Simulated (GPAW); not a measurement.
# 2H-TaS2 monolayer: work function by functional and basis

Wanted: work functions and dipole of 2H-TaS2 monolayer, with the cost of each level.

Main program and level: GPAW 26.7.0; GPAW, PAW setups; layer in a repeated cell with vacuum, relaxation of atoms and in-plane cell, in the first sound run; inputs show where later runs differ.

## 1. Starting point

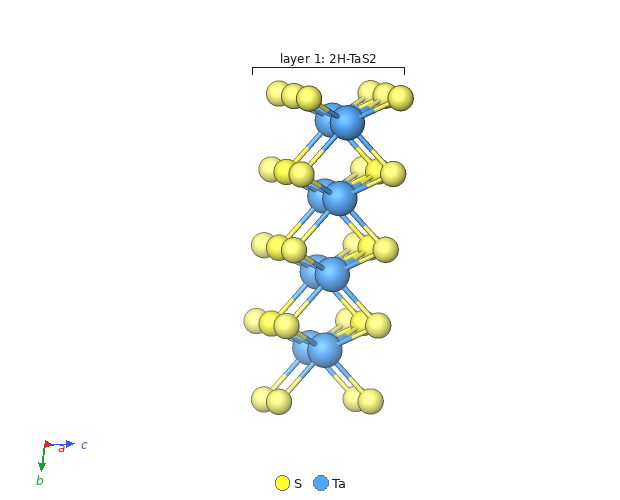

Start, viewed from the side, with the c axis across the page; sulfur yellow, tantalum blue. 1×3×1 cells are drawn. Some periodic images of atoms are drawn too.

The cell holds 3 atoms: 2 S and 1 Ta. Its edges and angles: a = 3.340 Å, b = 3.340 Å, c = 17.488 Å, α = 90.0°, β = 90.0°, γ = 120.0°. Vacuum lies along c.

Coordinates:

```cif
data_structure
_symmetry_space_group_name_H-M 'P 1'
_symmetry_Int_Tables_number 1
_cell_length_a 3.3400
_cell_length_b 3.3400
_cell_length_c 17.4880
_cell_angle_alpha 90.000
_cell_angle_beta 90.000
_cell_angle_gamma 120.000
_cell_volume 168.95
loop_
_atom_site_label
_atom_site_type_symbol
_atom_site_fract_x
_atom_site_fract_y
_atom_site_fract_z
_atom_site_occupancy
S1 S 0.33333 0.66667 0.40027 1
Ta2 Ta 0.00000 0.00000 0.50000 1
S3 S 0.33333 0.66667 0.59972 1
```

## 2. Relaxing the atoms

Forces are removed first; all later runs use this geometry.

File run.py:

```python
import json
import numpy as np
from ase import Atoms
from ase.filters import FrechetCellFilter
from ase.optimize import BFGS
from gpaw import GPAW, PW

slab = Atoms(
    ['S', 'Ta', 'S'],
    positions=[
        [-0.00000, 1.92835, 7.00000],
        [0.00000, 0.00000, 8.74398],
        [-0.00000, 1.92835, 10.48796]],
    cell=[[3.34, 0.0, 0.0], [-1.67, 2.89252, 0.0], [0.0, 0.0, 17.488]],
    pbc=[True, True, True])

slab.calc = GPAW(mode=PW(600), xc='PBE', kpts={'size': (9, 9, 1), 'gamma': True},
                 occupations={'name': 'fermi-dirac', 'width': 0.05}, nbands='160%',
                 convergence={'density': 1e-05}, maxiter=200,
                 symmetry={'tolerance': 1e-3}, txt='slab.txt')
result = {}
# The in-plane cell is free; stress needs a cell that repeats along all three vectors
path = []
opt = BFGS(FrechetCellFilter(slab, mask=[1, 1, 0, 0, 0, 1]), maxstep=0.2)
opt.attach(lambda: path.append((slab.get_potential_energy(), slab.positions.tolist(), slab.get_forces().tolist())))
result['relaxed'] = bool(opt.run(fmax=0.02, steps=45))
result['path'] = path
result['cell'] = slab.cell.tolist()
print('in-plane lattice', slab.cell.cellpar().round(4)[[0, 1, 5]])
energy = slab.get_potential_energy()
fermi = slab.calc.get_fermi_level()
v = slab.calc.get_electrostatic_potential().mean((0, 1)) - fermi
n = slab.calc.get_pseudo_density().mean((0, 1))
L = slab.cell[2, 2]
z = np.arange(len(v)) * L / len(v)
low, high = slab.positions[:, 2].min(), slab.positions[:, 2].max()
below, above = np.interp([low - 4.8, high + 4.8], z, v)
slopes = [np.interp(x, z, np.gradient(v, z)) for x in (low - 4.8, high + 4.8)]
eps = np.array([[slab.calc.get_eigenvalues(k, s) for k in range(len(slab.calc.get_ibz_k_points()))]
                for s in range(slab.calc.get_number_of_spins())]) - fermi
top, bottom = eps[eps < 0].max(), eps[eps > 0].min()
dipole = slab.get_dipole_moment()[2]
print(f'energy {energy:.4f} eV, Fermi level {fermi:.4f} eV, dipole {dipole:.5f} e A')
print(f'potential 4.8 A off the faces, from the Fermi level: lower {below:.4f} eV, upper {above:.4f} eV')
print(f'slope of the potential there: lower {slopes[0]:.5f}, upper {slopes[1]:.5f} eV/A')
print(f'nearest levels on the mesh: {top:.4f} and {bottom:.4f} eV')
print('magnetic moment', round(slab.get_magnetic_moment(), 3))
result.update(energy=energy, fermi=fermi, dipole=dipole, below=below, above=above, slopes=slopes, edges=[top, bottom],
              z=z.tolist(), v=v.tolist(), n=n.tolist(), positions=slab.positions.tolist(),
              forces=slab.get_forces(apply_constraint=False).tolist(), moments=slab.get_magnetic_moments().tolist())
json.dump(result, open('result.json', 'w'))
```

Run with:

```
$ OMP_NUM_THREADS=1 OPENBLAS_NUM_THREADS=1 python run.py
```

The program printed:

```text
Step          Energy          fmax
BFGS:    0      -20.759034        2.537521
BFGS:    1      -20.940559        2.079263
BFGS:    2      -21.201850        0.775497
BFGS:    3      -21.232202        0.323049
BFGS:    4      -21.237102        0.304296
BFGS:    5      -21.249085        0.088840
BFGS:    6      -21.249774        0.023177
BFGS:    7      -21.249837        0.001660
in-plane lattice [  3.3425   3.3425 120.    ]
energy -21.2399 eV, Fermi level -1.4933 eV, dipole -0.00041 e A
potential 4.8 A off the faces, from the Fermi level: lower 5.9458 eV, upper 5.9478 eV
slope of the potential there: lower -0.00047, upper -0.00039 eV/A
nearest levels on the mesh: -0.0495 and 0.0146 eV
magnetic moment 0.0
```

It took 1.7 min on 1 thread of INTEL XEON PLATINUM 8581C at 2.10GHz (Emerald Rapids), shared host; peak memory 0.29 GiB.

Numbers from this step:

```
dipole along the normal                    : -4.05e-4 e·Å
levels nearest the Fermi level on the mesh : -0.04947, 0.01462 eV from the Fermi level
```

The electrostatic potential energy of an electron (without an applied field's), less the Fermi level, planar mean by z:

| z (Å) | electrostatic potential energy of an electron (without an applied field's), less the Fermi level, planar mean (eV) |
| --- | --- |
| 0 | 5.95 |
| 1 | 5.95 |
| 2 | 5.95 |
| 3 | 5.95 |
| 4 | 5.94 |
| 5 | 5.90 |
| 6 | 4.83 |
| 7 | -13.1 |
| 8 | -6.52 |
| 9 | -17.3 |
| 10 | -10.7 |
| 11 | 0.789 |
| 12 | 5.73 |
| 13 | 5.94 |
| 14 | 5.95 |
| 15 | 5.95 |
| 16 | 5.95 |
| 17 | 5.95 |

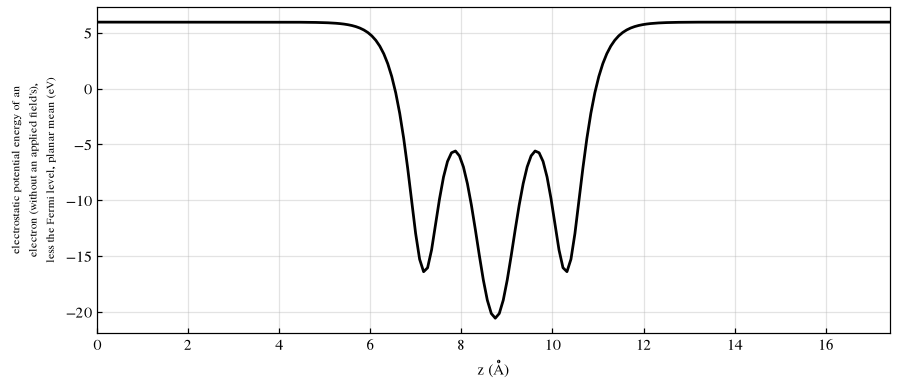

Electrostatic potential energy of an electron (without an applied field's), less the Fermi level, planar mean against z.

Pseudo valence density, planar mean against z:

| z (Å) | pseudo valence density, planar mean (e/Å³) |
| --- | --- |
| 4 | 1.1e-4 |
| 5 | 0.00262 |
| 6 | 0.0643 |
| 7 | 0.374 |
| 8 | 0.470 |
| 9 | 0.954 |
| 10 | 0.464 |
| 11 | 0.236 |
| 12 | 0.0126 |
| 13 | 5.1e-4 |
| 14 | 2.2e-5 |

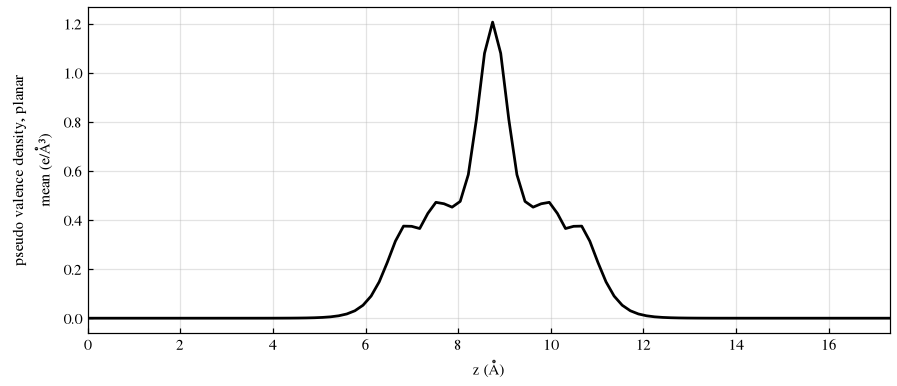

Pseudo valence density, planar mean, plotted against z.

The relaxation lowered the energy of the cell by 0.494 eV (energies extrapolated to zero smearing; the optimiser's log prints free energies). The largest force left on a free atom is 0.0017 eV/Å.

## 3. The slab's potential

The work function is the vacuum plateau of the electrostatic potential less the Fermi level; a dipole layer lets the two faces have plateaus of their own.

This step: GPAW, PAW setups; slab in vacuum (GPAW 26.7.0).

The cell differs from the one that the last finished run ended in (c 17.488 → 17.128 Å).

Changes to run.py since step 2:

```diff
@@ -3,4 +3,2 @@
 from ase import Atoms
-from ase.filters import FrechetCellFilter
-from ase.optimize import BFGS
 from gpaw import GPAW, PW
@@ -10,21 +8,14 @@
     positions=[
-        [-0.00000, 1.92835, 7.00000],
-        [0.00000, 0.00000, 8.74398],
-        [-0.00000, 1.92835, 10.48796]],
-    cell=[[3.34, 0.0, 0.0], [-1.67, 2.89252, 0.0], [0.0, 0.0, 17.488]],
-    pbc=[True, True, True])
+        [-0.00000, 1.92981, 7.00000],
+        [0.00000, 0.00000, 8.56420],
+        [-0.00000, 1.92981, 10.12840]],
+    cell=[[3.34252, 0.0, 0.0], [-1.67126, 2.89471, 0.0], [0.0, 0.0, 17.1284]],
+    pbc=[True, True, False])
 
-slab.calc = GPAW(mode=PW(600), xc='PBE', kpts={'size': (9, 9, 1), 'gamma': True},
+slab.calc = GPAW(mode=PW(400), xc='PBE', kpts={'size': (9, 9, 1), 'gamma': True},
                  occupations={'name': 'fermi-dirac', 'width': 0.05}, nbands='160%',
                  convergence={'density': 1e-05}, maxiter=200,
+                 poissonsolver={'dipolelayer': 'xy'},
                  symmetry={'tolerance': 1e-3}, txt='slab.txt')
 result = {}
-# The in-plane cell is free; stress needs a cell that repeats along all three vectors
-path = []
-opt = BFGS(FrechetCellFilter(slab, mask=[1, 1, 0, 0, 0, 1]), maxstep=0.2)
-opt.attach(lambda: path.append((slab.get_potential_energy(), slab.positions.tolist(), slab.get_forces().tolist())))
-result['relaxed'] = bool(opt.run(fmax=0.02, steps=45))
-result['path'] = path
-result['cell'] = slab.cell.tolist()
-print('in-plane lattice', slab.cell.cellpar().round(4)[[0, 1, 5]])
 energy = slab.get_potential_energy()
```

The program printed:

```text
energy -21.2091 eV, Fermi level -1.4008 eV, dipole -0.00001 e A
potential 4.8 A off the faces, from the Fermi level: lower 5.9483 eV, upper 5.9483 eV
slope of the potential there: lower -0.00005, upper 0.00005 eV/A
nearest levels on the mesh: -0.0496 and 0.0146 eV
magnetic moment 0.0
```

The job ended after 9.2 s (1 thread; peak memory 0.17 GiB).

This step gave:

```
dipole along the normal                    : -1.06e-5 e·Å
levels nearest the Fermi level on the mesh : -0.04957, 0.01465 eV from the Fermi level
upper work function                        : 5.948 eV
lower work function                        : 5.948 eV
```

Electrostatic potential energy of an electron (without an applied field's), less the Fermi level, planar mean against z:

| z (Å) | electrostatic potential energy of an electron (without an applied field's), less the Fermi level, planar mean (eV) |
| --- | --- |
| 0 | 5.95 |
| 2 | 5.95 |
| 4 | 5.94 |
| 6 | 3.98 |
| 8 | -9.58 |
| 10 | -15.1 |
| 12 | 5.83 |
| 14 | 5.95 |
| 16 | 5.95 |

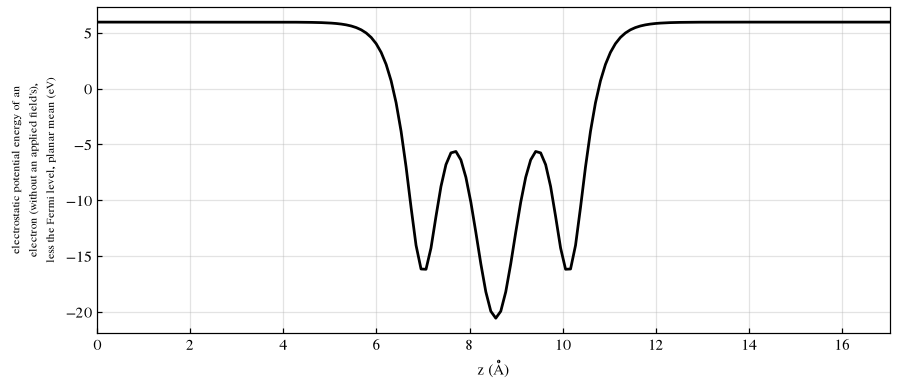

Electrostatic potential energy of an electron (without an applied field's), less the Fermi level, planar mean against z.

Pseudo valence density, planar mean against z:

| z (Å) | pseudo valence density, planar mean (e/Å³) |
| --- | --- |
| 2 | 0 |
| 4 | 2.0e-4 |
| 6 | 0.107 |
| 8 | 0.571 |
| 10 | 0.409 |
| 12 | 0.00685 |
| 14 | 1.3e-5 |

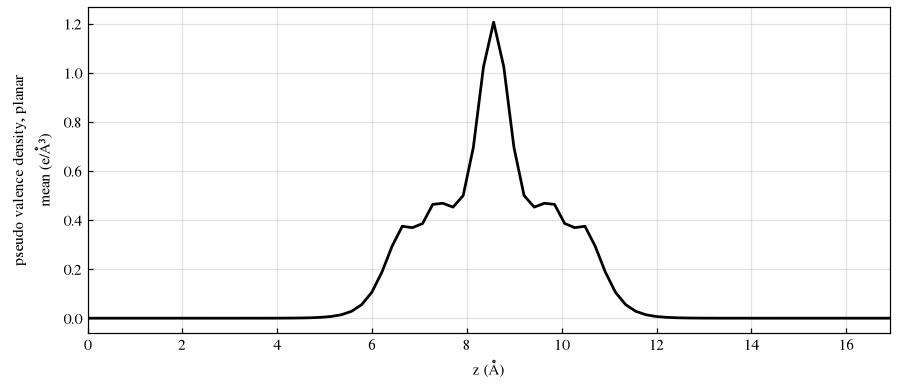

Pseudo valence density, planar mean against z.

The potential is flat to 5.4e-5 eV/Å where it is read, so the vacuum is wide enough.

## 4. Self-consistent run: xc = "LDA"

The same geometry under LDA, to see how far the functional moves the levels against the vacuum.

Changes to run.py since step 3:

```diff
@@ -14,3 +14,3 @@
 
-slab.calc = GPAW(mode=PW(400), xc='PBE', kpts={'size': (9, 9, 1), 'gamma': True},
+slab.calc = GPAW(mode=PW(400), xc='LDA', kpts={'size': (9, 9, 1), 'gamma': True},
                  occupations={'name': 'fermi-dirac', 'width': 0.05}, nbands='160%',
```

The program printed:

```text
energy -23.4458 eV, Fermi level -1.6629 eV, dipole -0.00001 e A
potential 4.8 A off the faces, from the Fermi level: lower 6.1984 eV, upper 6.1984 eV
slope of the potential there: lower -0.00005, upper 0.00005 eV/A
nearest levels on the mesh: -0.0558 and 0.0284 eV
magnetic moment 0.0
```

Wall time 9.6 s (1 thread); peak memory 0.17 GiB.

Numbers from this step:

- levels nearest the Fermi level on the mesh: -0.05584, 0.02843 eV from the Fermi level
- upper work function: 6.198 eV
- lower work function: 6.198 eV

The electrostatic potential energy of an electron (without an applied field's), less the Fermi level, planar mean by z:

| z (Å) | electrostatic potential energy of an electron (without an applied field's), less the Fermi level, planar mean (eV) |
| --- | --- |
| 0 | 6.20 |
| 2 | 6.20 |
| 4 | 6.20 |
| 6 | 4.20 |
| 8 | -9.21 |
| 10 | -14.8 |
| 12 | 6.08 |
| 14 | 6.20 |
| 16 | 6.20 |

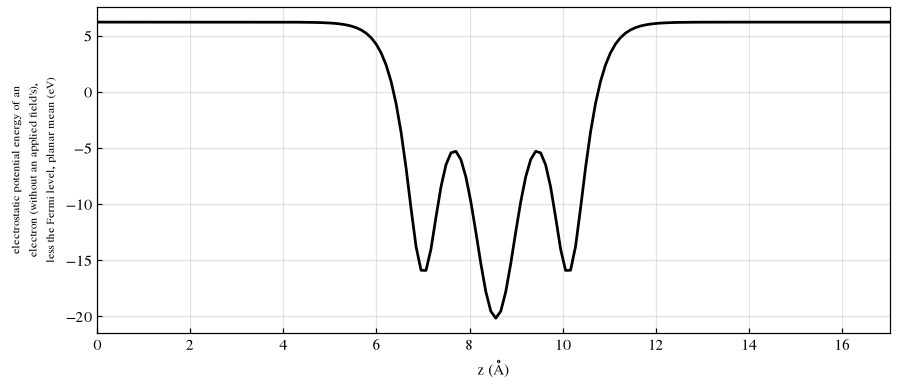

Electrostatic potential energy of an electron (without an applied field's), less the Fermi level, planar mean, plotted against z.

The pseudo valence density, planar mean by z:

| z (Å) | pseudo valence density, planar mean (e/Å³) |
| --- | --- |
| 2 | 0 |
| 4 | 1.9e-4 |
| 6 | 0.107 |
| 8 | 0.572 |
| 10 | 0.409 |
| 12 | 0.00703 |
| 14 | 1.2e-5 |

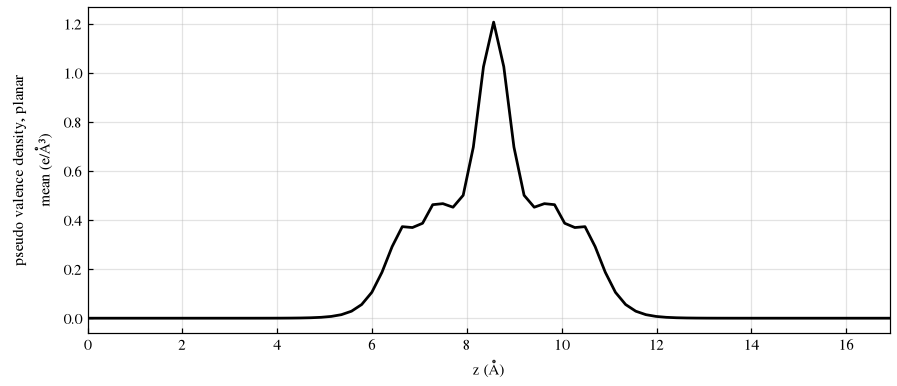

Pseudo valence density, planar mean against z.

Force by atom:

| atom | x (eV/Å) | y (eV/Å) | z (eV/Å) | size |
| --- | --- | --- | --- | --- |
| S1 | 0.000 | 0.000 | 0.674 | 0.674 |
| Ta2 | 0.000 | 0.000 | 0.000 | 0.000 |
| S3 | 0.000 | 0.000 | -0.674 | 0.674 |

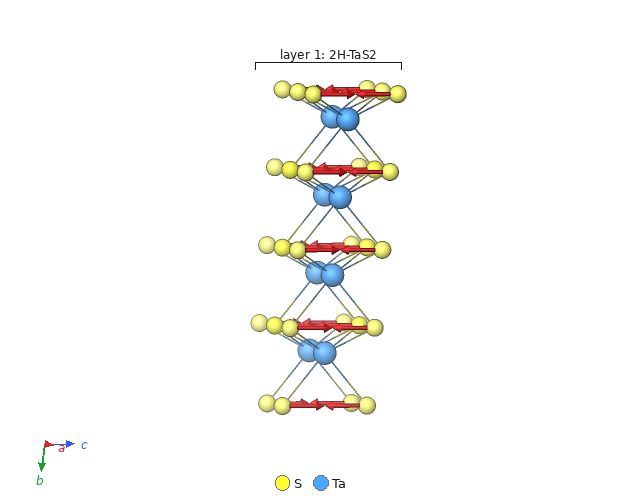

Force as arrows, the longest 0.674 eV/Å. 1×3×1 cells are drawn. Some periodic images of atoms are drawn too.

The upper face's work function is 6.198 eV, against 5.948 eV in the first plane-wave PBE run at this geometry.

## 5. OptPBE vdW: xc = "optPBE-vdW"

The same geometry under optPBE-vdW, to see how far the functional moves the levels against the vacuum (the van der Waals functionals take revPBE setups).

Changes to run.py since step 4:

```diff
@@ -14,3 +14,3 @@
 
-slab.calc = GPAW(mode=PW(400), xc='LDA', kpts={'size': (9, 9, 1), 'gamma': True},
+slab.calc = GPAW(mode=PW(400), xc='optPBE-vdW', kpts={'size': (9, 9, 1), 'gamma': True},
                  occupations={'name': 'fermi-dirac', 'width': 0.05}, nbands='160%',
```

The program printed:

```text
energy -49.0762 eV, Fermi level -1.5456 eV, dipole -0.00001 e A
potential 4.8 A off the faces, from the Fermi level: lower 6.1551 eV, upper 6.1551 eV
slope of the potential there: lower -0.00008, upper 0.00008 eV/A
nearest levels on the mesh: -0.0601 and 0.0178 eV
magnetic moment 0.0
```

The job ended after 17 s (1 thread; peak memory 0.28 GiB).

Numbers from this step:

| Item | Value |
| --- | --- |
| dipole along the normal | -1.07e-5 e·Å |
| levels nearest the Fermi level on the mesh | -0.06005, 0.01783 eV from the Fermi level |
| upper work function | 6.155 eV |
| lower work function | 6.155 eV |

The upper face's work function is 6.155 eV, against 5.948 eV in the first plane-wave PBE run at this geometry.

## 6. Self-consistent run: xc = "RPBE"

The same geometry under RPBE, to see how far the functional moves the levels against the vacuum.

Changes to run.py since step 5:

```diff
@@ -14,3 +14,3 @@
 
-slab.calc = GPAW(mode=PW(400), xc='optPBE-vdW', kpts={'size': (9, 9, 1), 'gamma': True},
+slab.calc = GPAW(mode=PW(400), xc='RPBE', kpts={'size': (9, 9, 1), 'gamma': True},
                  occupations={'name': 'fermi-dirac', 'width': 0.05}, nbands='160%',
```

The program printed:

```text
energy -20.1135 eV, Fermi level -1.3039 eV, dipole -0.00001 e A
potential 4.8 A off the faces, from the Fermi level: lower 5.8523 eV, upper 5.8523 eV
slope of the potential there: lower -0.00006, upper 0.00006 eV/A
nearest levels on the mesh: -0.0472 and 0.0105 eV
magnetic moment 0.0
```

Run time: 10 s. Hardware: 1 thread; peak memory 0.17 GiB.

This step gave:

```
levels nearest the Fermi level on the mesh : -0.04717, 0.01051 eV from the Fermi level
upper work function                        : 5.852 eV
lower work function                        : 5.852 eV
```

Table of electrostatic potential energy of an electron (without an applied field's), less the Fermi level, planar mean by z:

| z (Å) | electrostatic potential energy of an electron (without an applied field's), less the Fermi level, planar mean (eV) |
| --- | --- |
| 0 | 5.85 |
| 2 | 5.85 |
| 4 | 5.85 |
| 6 | 3.89 |
| 8 | -9.69 |
| 10 | -15.2 |
| 12 | 5.73 |
| 14 | 5.85 |
| 16 | 5.85 |

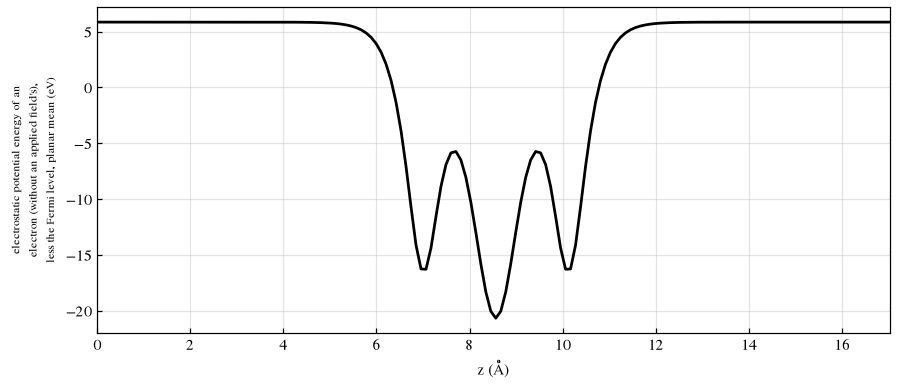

Electrostatic potential energy of an electron (without an applied field's), less the Fermi level, planar mean, plotted against z.

The upper face's work function is 5.852 eV, against 5.948 eV in the first plane-wave PBE run at this geometry.

(Continued in part 2 of 2.)

[Logs are printed without paths, hosts, clocks, repeated set-up lines and the standing remarks that a program may print on its own settings, such as how far it seeks lower states.]

[Hosts, paths, dates, database ids (printed as entryN), source tags and the programs' standing remarks are cut or masked in the printed files.]
